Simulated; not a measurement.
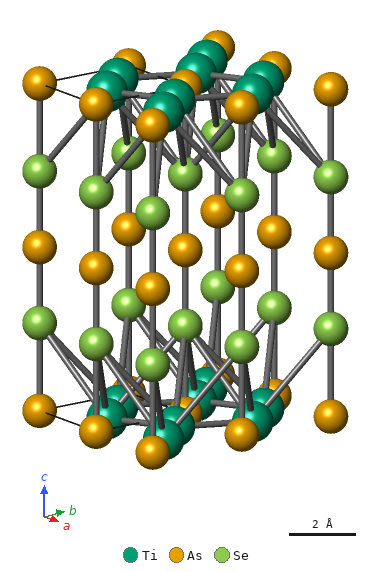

Starting structure of solid TiAsSe (a generated structure, set up in P6/mmm) (coarse preliminary run). Style: ball-and-stick. Shown: the cell of the calculation, repeated 2 × 2 × 1 with one cell outlined, slightly off an axis.

The calculation used an electronic-structure code, DFT PBE, scalar-relativistic, plane waves, PAW.

The input:
```yaml
crystal:
  lattice:
    - [4.4960225723, 0.0, 0.0]
    - [-2.2480112862, 3.8936697636, 0.0]
    - [0.0, 0.0, 10.1364638728]
  atoms:
    - { symbol: Ti, position: [0.3333333333, 0.6666666667, 0.0], spin: 1.0 }
    - { symbol: Ti, position: [0.6666666667, 0.3333333333, 0.0], spin: -1.0 }
    - { symbol: As, position: [0.0, 0.0, 0.0] }
    - { symbol: As, position: [0.0, 0.0, 0.5] }
    - { symbol: Se, position: [0.0, 0.0, 0.7320825534] }
    - { symbol: Se, position: [0.0, 0.0, 0.2679174466] }
basis:
  ecutwfc: 420
kpoints:
  mp_grid: { grid: [6, 6, 2] }
hamiltonian:
  xc: pbe
scf:
  occupations: { method: gaussian, width: 0.1 }
  lower_state_search: "off"
output:
  forces: true
  stress: true
  eigenvalues: true
  populations: true
magnetization:
  spin_polarized: true
relax:
  adjacent_minimum: "off"
  f_tol: 0.04
  max_steps: 70
  cell: { stress_tol: 0.4 }
```

Run as
```bash
dft run input.yaml --threads 1 --pin off --max-ram 2560MiB --backend cpu --events-out ev --progress --plain --runs-dir out
```

> Where does the relaxation end?

The energy falls by 0.4 meV per atom in 1 accepted move (2 points after the start). The largest force component goes from 0.023 to 0.021 eV/Å. The pressure goes from 0.39 to −0.03 GPa. At 1 point the geometry stayed and the basis and grid were re-selected for the new cell (energy shift of less than 0.05 meV per atom at most each time). The largest moves relative to the cell, 0.009 Å, are those of Se5 and Se6. Se5 goes along −c. Ti and As stay in place. The drawn cell changes as follows: a = b 4.496 → 4.502 Å (+0.1 %), c 10.136 → 10.207 Å (+0.7 %); the volume changes by +1.0 %. Among the contacts that change: As3–Se5 2.716 → 2.744 Å, Ti1–Se5 3.757 → 3.779 Å, As4–Se5 2.352 → 2.360 Å. The space group stays P6/mmm (No. 191). The program noted that the starting moments weren't kept. The run may lie on a higher electronic state than the lowest, so the end point isn't shown to be the ground-state structure.

The structure at the end:

```xyz
6
Lattice="4.5020 0.0000 0.0000 -2.2510 3.8988 0.0000 0.0000 0.0000 10.2070" Properties=species:S:1:pos:R:3 pbc="T T T"
Ti    0.0000    2.5992    0.0000
Ti    2.2510    1.2996    0.0000
As    2.2510    3.8988    0.0000
As    2.2510    3.8988    5.1035
Se    2.2510    3.8988    7.4632
Se    2.2510    3.8988    2.7437
```

Run time: the PBE cell relaxation behind this (6 atoms in its input) needed 5 min on one thread of Intel Xeon at 2.5 GHz (Skylake/Cascade Lake), with a peak memory of 0.6 GiB. The host was shared, so the time is rough. The program was a development build.
